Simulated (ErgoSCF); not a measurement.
**C2H2Cl (SMILES C=[C]Cl) at UCAM-B3LYP/STO-6G**

What is the vertical ionisation energy of C2H2Cl at UCAM-B3LYP/STO-6G? 

Program for the calculation: ErgoSCF 3.8.

6 further runs of the same task are left out: 1 that didn't finish, 5 set aside as unsound or not needed.

## (1) The structure to begin with

C2H2Cl: 5 atoms, total charge 0, spin state doublet. As SMILES, `C=[C]Cl`. The coordinates come from a GFN2-xTB relaxation.

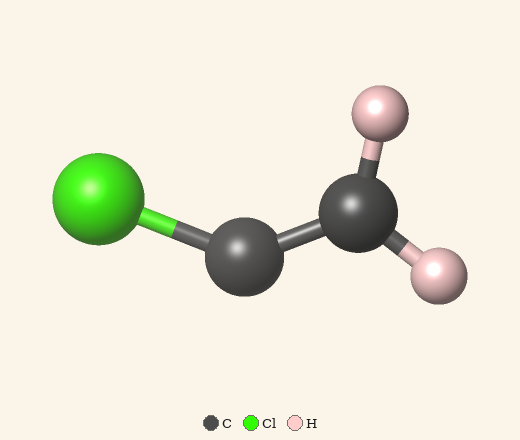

Viewed from a chosen angle; carbon dark grey, chlorine green, hydrogen pink.

## (2) A single-point energy at UCAM-B3LYP/STO-6G

geom.xyz

```xyz
5
C2H2Cl
C      0.543300    -0.125680     0.133840
C     -0.747860    -0.264860     0.102550
Cl    -2.035240     0.544120    -0.547680
H      1.085600     0.686600    -0.348510
H      1.154190    -0.840180     0.659800
```

Run with:

```bash
ergo -m geom.xyz -e 'set_nthreads(1)' -e 'scf.output_mulliken_pop = 1' -e 'scf.use_diagonalization = 1' -e 'basis = "STO-6G"' -e 'spin_polarization = 1' -e 'XC.type = "GC2"' -e 'tmpdir = "."' -e 'scf.max_number_of_iterations = 80' -e 'scf.convergence_threshold = 1e-06' -e 'use_6_d_functions = 1' -e 'run "Camb3lyp"'
```

Output:

```text
[...]
INMA  use_6_d_functions := 1
[...]
INSC Energy   1 =       -466.31455881092
[...]
INDE E_LUMO =          0.05766739352
[...]
INSC Energy  17 =       -535.64579662070  ( diff     -0.000000000568321 )
[...]
RESC CONVERGED after  17 iterations.
RESC FINAL ENERGY:       -535.64579662070
RESC FINAL <S2> =          0.76888918015
[...]
INSC SCF: dipole_moment_x [atomic units] =       0.42718744
INSC SCF: dipole_moment_y [atomic units] =      -0.04991458
INSC SCF: dipole_moment_z [atomic units] =       0.07250480
[...]
```

Wall time 26 s (1 thread of Intel Xeon at 2.50GHz (Skylake/Cascade Lake), shared host); peak memory 0.27 GiB.

## (3) The singlet cation

molecule.xyz

```xyz
5
C2H2Cl
C      0.543300    -0.125680     0.133840
C     -0.747860    -0.264860     0.102550
Cl    -2.035240     0.544120    -0.547680
H      1.085600     0.686600    -0.348510
H      1.154190    -0.840180     0.659800
```

Run with:

```bash
ergo -m molecule.xyz -e 'set_nthreads("env")' -e 'scf.convergence_threshold = 1e-06' -e 'charge = 1' -e 'basis = "STO-6G"' -e 'tmpdir = "."' -e 'scf.output_mulliken_pop = 1' -e 'scf.force_unrestricted = 1' -e 'scf.max_number_of_iterations = 80' -e 'use_6_d_functions = 1' -e 'scf.use_diagonalization = 1' -e 'XC.type = "GC2"' -e 'run "Camb3lyp"'
```

Output:

```text
[...]
INMA  use_6_d_functions := 1
[...]
INSC Energy   1 =       -456.18897962219
[...]
INDE E_LUMO =         -0.37244173952
[...]
INSC Energy  15 =       -535.33106928366  ( diff     -0.000000000874252 )
[...]
RESC CONVERGED after  15 iterations.
RESC FINAL ENERGY:       -535.33106928366
RESC FINAL <S2> =         -0.00000000000
[...]
INSC SCF: dipole_moment_x [atomic units] =      -0.87469548
INSC SCF: dipole_moment_y [atomic units] =      -0.01625520
INSC SCF: dipole_moment_z [atomic units] =      -0.07149671
[...]
```

It took 17 s on 1 thread of Intel Xeon at 2.50GHz (Skylake/Cascade Lake), shared host; peak memory 0.27 GiB.

## (4) Summary of results

Level: UCAM-B3LYP/STO-6G.

| quantity | value |
| --- | --- |
| doublet C2H2Cl: total energy | -535.64580 Eh |
| doublet C2H2Cl: dipole moment | 1.11 D |
| doublet C2H2Cl: ⟨S²⟩ | 0.769 |
| singlet cation: total energy | -535.33107 Eh |
| vertical ionisation energy (to the singlet cation) | 8.564 eV |

In words: The vertical ionisation energy comes to 8.56 eV (826 kJ/mol). Only the singlet of the ionised species was computed; a triplet could lie lower. In a minimal basis such a difference can be off by several eV, whatever the method.
